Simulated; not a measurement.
```xyz
5
charge 0, multiplicity 1
C    -0.3257    0.4797   -2.2225
O     0.2399   -0.4809   -2.0815
S     0.8077   -1.3296    1.1588
C     0.0214    0.0003    1.0708
S    -0.7653    1.3303    0.9690
```

Geometry: a pair of rigid molecules at a changed separation.

What structure does this define?

The species is C₂OS₂. Its SMILES string is `S=C=S.[C-]#[O+]`. Judged by distances it falls into 2 fragments: CO, CS2. All atoms lie on one plane. Coordination: 1 C linear.

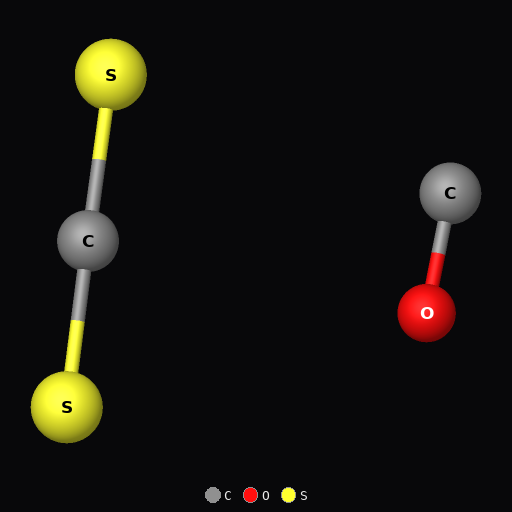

The picture comes from a calculation with the program.

The B3LYP-D4/def2-TZVPPD run behind this (5 atoms in its input) took 1.6 s of wall time on 4 threads of Intel Xeon Platinum 8488C. The host was shared, and the program was a development build.
